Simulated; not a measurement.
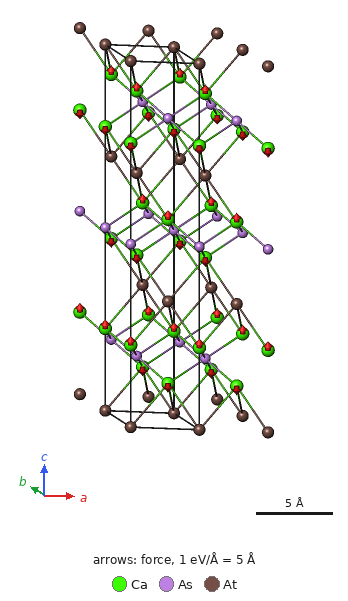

Starting geometry of crystalline Ca2AsAt (built on the Ca2AsI-type type) (coarse preliminary run) with the computed forces as red arrows. Style: ball-and-stick. Shown: the conventional cell (3 times the calculation's cell), repeated 2 × 2 × 1 with one cell outlined, slightly off an axis. Lengths and directions refer to the drawn axes.

Case: volume 37.754 Å^3/atom.

Level of theory: DFT PBEsol, scalar-relativistic, plane waves, PAW.

The input:
```yaml
crystal:
  lattice:
    - [2.2888834274, 1.3214874631, 8.3212072774]
    - [-2.2888834274, 1.3214874631, 8.3212072774]
    - [0.0, -2.6429749257, 8.3212072775]
  atoms:
    - { symbol: Ca, position: [0.224330736, 0.224330736, 0.224330736] }
    - { symbol: Ca, position: [0.775669264, 0.775669264, 0.775669264] }
    - { symbol: As, position: [0.5, 0.5, 0.5] }
    - { symbol: At, position: [0.0, 0.0, 0.0] }
basis:
  ecutwfc: 600
  ecutrho_ratio: 5
kpoints:
  mp_grid: { grid: [6, 6, 6] }
hamiltonian:
  xc: pbesol
scf:
  occupations: { method: gaussian, width: 0.05 }
output:
  forces: true
  stress: true
  eigenvalues: true
relax:
  f_tol: 0.04
  max_steps: 40
  cell: { stress_tol: 0.4, fix: [volume] }
```

Run as
```bash
dft run input.yaml --threads 4 --pin off --max-ram 4096MiB --backend cpu --events-out ev --progress --plain --runs-dir out
```

Q: What follows when this structure is relaxed?

A: It isn't relaxed: the largest force vector, on Ca atoms, is 0.13 eV/Å. The atoms end up moving mostly along the starting forces (cosine between the two patterns 1.00). Over 1 accepted move (2 points after the start) the energy falls by 1.1 meV per atom. Largest force component: 0.13 eV/Å at the start, 0.034 eV/Å at the end. Pressure: −4.04 GPa at the start and −4.26 GPa at the end. At 1 point the geometry stayed and the basis and grid were re-selected for the new cell (energy shift of less than 0.05 meV per atom at most each time). The largest moves relative to the cell, 0.030 Å, are those of Ca1 and Ca2. Ca1 goes along +c. At and As stay in place. The drawn cell changes at constant volume: a = b 4.578 → 4.588 Å (+0.2 %), c 24.964 → 24.856 Å (−0.4 %). Among the contacts that change: Ca1–At4 3.793 → 3.767 Å, Ca1–As3 3.010 → 3.026 Å. The space group stays R-3m (No. 166).

Limits of the set-up: the cutoff lies below the recommended one.

The PBEsol fixed-volume relaxation behind this (4 atoms in its input) took 37 s of wall time on 4 threads (processor not recorded). The program was a development build.
